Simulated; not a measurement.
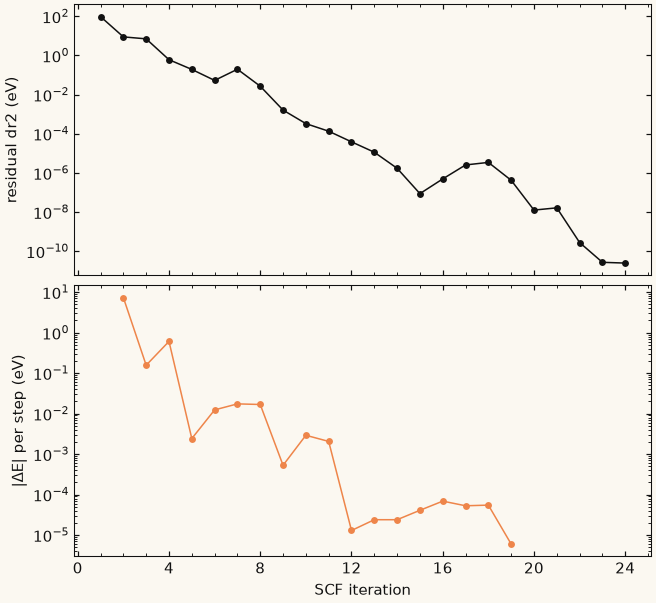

Plot: SCF iterations of a calculation: density residual dr2, step-to-step change of the Harris–Foulkes energy. The run: Ga₂PdS₃ (P6/mmm, 6 atoms in the cell), by DFT PBE, scalar-relativistic, plane waves, PAW; cutoff 420 eV, 6×6×2 k-mesh, Gaussian smearing of 0.1 eV, collinear spins. Energy differences below 3 × 10⁻⁶ eV aren't drawn. dr2 is the charge part; the magnetisation has a residual of its own.

It converged, after 24 iterations. The residual falls unevenly and jumps up by a factor of two or more 3 times on the way down. The program keeps the magnetisation out of the quasi-Newton mixer until iteration 6 and then restarts the mixer with it. The state reached needn't be the lowest one. The program put off closing at iteration 20, as the moment had not settled. The residual starts near 100 and ends near 2 × 10⁻¹¹ eV.

Cost: the PBE single point behind this (6 atoms in its input) took 19 s on one thread of Intel Xeon Platinum 8488C (Sapphire Rapids), with a peak memory of 0.56 GiB. The host was shared with other jobs. The program was a development build.
